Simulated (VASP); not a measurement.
# H on W(110): binding against coverage, part 3 of 10

Aim: adsorption energy and work function of H on W(110) from low coverage to a full layer.

VASP 6.6.1, plane waves and PAW; the level of theory is named at each step.

So far. Step 4 (Relaxing the atoms): Energy at zero smearing: -6.73444 eV. Step 5 (Relaxing the slab, cell 1 x 1, k-mesh 10×10×1): The run ended after 11 ionic steps, 0.036 eV below its first step, once the forces on the free atoms met EDIFFG = -0.03.

**6. The vacuum level, cell 1 x 1, k-mesh 10×10×1**

Level of this step: PBE; plane waves and PAW (W) (VASP).

A static run writes the electrostatic potential without exchange and correlation (LVHAR), which is flat in the vacuum and gives the level to count from. The dipole correction cancels the field that unlike faces would set up across the vacuum.

INCAR reads:

```
SYSTEM = W
PREC = Normal
ENCUT = 320
EDIFF = 1E-06
NELM = 120
ISMEAR = 1
SIGMA = 0.15
LREAL = .FALSE.
ALGO = Fast
GGA = PE
NBANDS = 18
LASPH = .TRUE.
LORBIT = 11
LWAVE = .FALSE.
LCHARG = .FALSE.
KPAR = 8
IDIPOL = 3
LDIPOL = .TRUE.
DIPOL = 0.5 0.5 0.499
LVHAR = .TRUE.
LVACPOTAV = .TRUE.
```

POSCAR reads:

```
W
1.0
    3.1720616382      0.0000000000      0.0000000000
    1.5860308191      2.2429862947      0.0000000000
    0.0000000000      0.0000000000     21.7289588841
W
4
Selective dynamics
Direct
    0.5000000000      0.0000000000      0.3451615000  F F F
    0.0000000000      0.0000000000      0.4483871700  F F F
    0.5000000000      0.0000000000      0.5519660628  T T T
    0.0000000000      0.0000000000      0.6509037398  T T T
```

KPOINTS reads:

```
Automatic mesh
0
Gamma
10 10 1
0 0 0
```

The projector-augmented-wave data sets are W (PBE family, release 64).

Launch:

```bash
mpirun -np 8 vasp_std
```

The log of the run:

```text
[... set-up lines as in an earlier step ...]
 entering main loop
       N       E                     dE             d eps       ncg     rms          rms(c)
DAV:   1     0.783697795083E+02    0.78370E+02   -0.71615E+03  1118   0.720E+02
DAV:   2    -0.436959655109E+02   -0.12207E+03   -0.11845E+03  1684   0.196E+02
DAV:   3    -0.517396368031E+02   -0.80437E+01   -0.78561E+01  1340   0.519E+01
DAV:   4    -0.521783228360E+02   -0.43869E+00   -0.43026E+00  1946   0.990E+00
DAV:   5    -0.521845938658E+02   -0.62710E-02   -0.62165E-02  1540   0.134E+00    0.390E+01
RMM:   6    -0.502380241994E+02    0.19466E+01   -0.35089E+00  1315   0.968E+00    0.174E+01
RMM:   7    -0.950213550497E+02   -0.44783E+02   -0.56197E+01  2002   0.240E+01    0.207E+01
RMM:   8    -0.492188235470E+02    0.45803E+02   -0.19662E+01  1816   0.175E+01    0.477E+00
RMM:   9    -0.491281531172E+02    0.90670E-01   -0.93648E-01  1400   0.532E+00    0.213E+00
RMM:  10    -0.490951330604E+02    0.33020E-01   -0.39553E-01  1732   0.262E+00    0.163E+00
RMM:  11    -0.491108415281E+02   -0.15708E-01   -0.62555E-02  1611   0.108E+00    0.124E+00
RMM:  12    -0.490963403505E+02    0.14501E-01   -0.27160E-02  1462   0.744E-01    0.485E-01
RMM:  13    -0.490967882893E+02   -0.44794E-03   -0.10933E-02  1776   0.388E-01    0.309E-01
RMM:  14    -0.490948534499E+02    0.19348E-02   -0.42992E-03  1649   0.215E-01    0.117E-01
RMM:  15    -0.490949005906E+02   -0.47141E-04   -0.14106E-03  1764   0.131E-01    0.796E-02
RMM:  16    -0.490949331653E+02   -0.32575E-04   -0.26403E-04  1670   0.582E-02    0.239E-02
RMM:  17    -0.490949468228E+02   -0.13658E-04   -0.10863E-04  1567   0.392E-02    0.181E-02
RMM:  18    -0.490949490035E+02   -0.21807E-05   -0.37043E-05  1623   0.234E-02    0.103E-02
RMM:  19    -0.490949595881E+02   -0.10585E-04   -0.13942E-05  1416   0.174E-02    0.530E-03
RMM:  20    -0.490949660627E+02   -0.64746E-05   -0.84566E-06  1219   0.115E-02    0.769E-03
RMM:  21    -0.490949736928E+02   -0.76301E-05   -0.43402E-06  1097   0.975E-03    0.358E-03
RMM:  22    -0.490949888237E+02   -0.15131E-04   -0.22644E-06   994   0.894E-03    0.573E-03
RMM:  23    -0.490950054046E+02   -0.16581E-04   -0.15568E-06   886   0.619E-03    0.214E-03
RMM:  24    -0.490950149534E+02   -0.95488E-05   -0.64277E-07   796   0.396E-03    0.118E-03
RMM:  25    -0.490950204259E+02   -0.54725E-05   -0.36913E-07   742   0.305E-03    0.158E-03
RMM:  26    -0.490950214542E+02   -0.10283E-05   -0.14291E-07   558   0.200E-03    0.751E-04
RMM:  27    -0.490950218364E+02   -0.38227E-06   -0.88158E-08   493   0.170E-03
 -----------------------------------------------------------------------------
|                                                                             |
|           W    W    AA    RRRRR   N    N  II  N    N   GGGG   !!!           |
|           W    W   A  A   R    R  NN   N  II  NN   N  G    G  !!!           |
|           W    W  A    A  R    R  N N  N  II  N N  N  G       !!!           |
|           W WW W  AAAAAA  RRRRR   N  N N  II  N  N N  G  GGG   !            |
|           WW  WW  A    A  R   R   N   NN  II  N   NN  G    G                |
|           W    W  A    A  R    R  N    N  II  N    N   GGGG   !!!           |
|                                                                             |
|     Did not find any points to average over, which means that no vacuum     |
|     field-free region was found. Please increase the size of  your cell     |
|     in the dimension of the dipole correction to obtain accurate            |
|     workfunction values.                                                    |
|                                                                             |
 -----------------------------------------------------------------------------

   1 F= -.49095022E+02 E0= -.49094799E+02  d E =-.668747E-03
```

It took 5.2 s on 8 MPI ranks of Intel Xeon 6975P-C (Granite Rapids), shared host; peak memory 1.3 GiB.

Parts of OUTCAR (step 6):

```text
   NELECT =      24.0000    total number of electrons

 dipolmoment           0.000000      0.000000     -0.004524 electrons x Angstroem

 E-fermi :   0.4085

 k-point     1 :       0.0000    0.0000    0.0000
  band No.  band energies     occupation
    ...
      9      -1.0128      2.00000
     10      -0.9579      2.00000
     11      -0.7752      2.00000
     12      -0.4436      2.00000
     13       0.0881      2.01007
     14       1.0702     -0.00000
     15       1.1276     -0.00000
     16       2.0446     -0.00000
     17       2.1840     -0.00000
     18       2.7008     -0.00000

  Total       -5.8377498     -3.4093316     -1.7956479      0.0000000      0.0000000      0.0000000
  in kB      -60.4990983    -35.3323622    -18.6090669      0.0000000      0.0000000      0.0000000
  external PRESSURE =     -38.1468425 kB  Pullay stress =       0.0000000 kB

 POSITION                                       TOTAL-FORCE (eV/Angst)
 -----------------------------------------------------------------------------------
      1.58603      0.00000      7.50000        -0.000000      0.000000      0.684849
      0.00000      0.00000      9.74299        -0.000000      0.000000     -0.688325
      1.58603      0.00000     11.99365        -0.000000      0.000000     -0.000624
      0.00000      0.00000     14.14346         0.000000      0.000000      0.004100
 -----------------------------------------------------------------------------------
    total drift:                                0.000000     -0.000000     -0.000472

  FREE ENERGIE OF THE ION-ELECTRON SYSTEM (eV)
  ---------------------------------------------------
  free  energy   TOTEN  =       -49.0950218364 eV

  energy  without entropy=      -49.0943530897  energy(sigma->0) =      -49.09479892

 vacuum level on the upper side and lower side of the slab         5.239         5.354

[... 7 parts as in an earlier step ...]

[... 10 further parts left out ...]
```

Numbers from this step:

| Item | Value |
| --- | --- |
| electronic cycles | 27 |
| Fermi energy | 0.4085 eV |
| dipole moment | 0, 0, -0.004524 e·Å |
| vacuum levels | 5.239, 5.354 eV |
| work functions of the upper and lower face | 4.830, 4.946 eV |

The planar average of the electrostatic potential oscillates, so the rows of the table below give means over windows of 1 Å about each position, cut where the curve ends. Its maxima inside the range that stand out by 2 % of the span (Å: eV): 8.6: -2.54, 10.9: -2.77, 13.1: -3.56. Its minima: 7.5: -11.9, 9.7: -12.6, 12.0: -12.6, 14.1: -11.9.

Zero at the Fermi level. Table of planar average of the electrostatic potential by height; means over each step:

| height (Å) | planar average of the electrostatic potential (eV) |
| --- | --- |
| 0 | 4.94 |
| 1 | 4.95 |
| 2 | 4.95 |
| 3 | 4.94 |
| 4 | 4.93 |
| 5 | 4.73 |
| 6 | 2.52 |
| 7 | -7.64 |
| 8 | -8.06 |
| 9 | -6.11 |
| 10 | -10.4 |
| 11 | -4.72 |
| 12 | -11.2 |
| 13 | -5.24 |
| 14 | -10.4 |
| 15 | -3.47 |
| 16 | 3.82 |
| 17 | 4.74 |
| 18 | 4.82 |
| 19 | 4.83 |
| 20 | 4.83 |
| 21 | 4.84 |

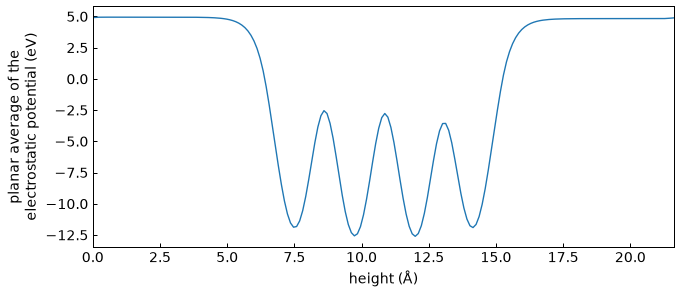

Planar average of the electrostatic potential against height.

Force by atom:

| atom | x (eV/Å) | y (eV/Å) | z (eV/Å) | size |
| --- | --- | --- | --- | --- |
| W1 | 0.000 | 0.000 | 0.685 | 0.685 |
| W2 | 0.000 | 0.000 | -0.688 | 0.688 |
| W3 | 0.000 | 0.000 | -0.001 | 0.001 |
| W4 | 0.000 | 0.000 | 0.004 | 0.004 |

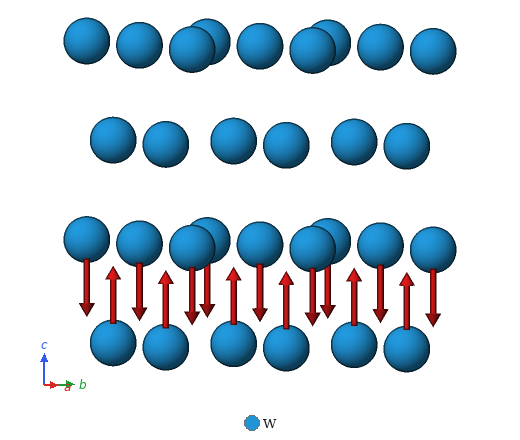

Force as arrows, the longest 0.688 eV/Å. 2×2×1 cells are drawn. Some periodic images of atoms are drawn too.

The vacuum level lies 4.83 eV above the Fermi level at the upper face; the two faces differ by 0.12 eV, the step that the slab's dipole of -0.005 e·Å makes.

The program found no field-free point at its default tolerance, but its printed level agrees with the flat part of the planar average.

(Part 3 of 10 ends here.)

[Lines on the potential files, build, host, timing and source positions are cut from VASP's logs without a mark.]

[Logs are printed without paths, hosts, clocks, repeated set-up lines and the standing remarks that a program may print on its own settings, such as how far it seeks lower states.]

[Hosts, paths, dates, database ids (printed as entryN), source tags and the programs' standing remarks are cut or masked in the printed files.]

[Runs that stopped without an error message from VASP are left out.]

[In band tables of VASP the shares of atoms and orbitals are scaled to a sum of 1 inside the atoms' spheres.]
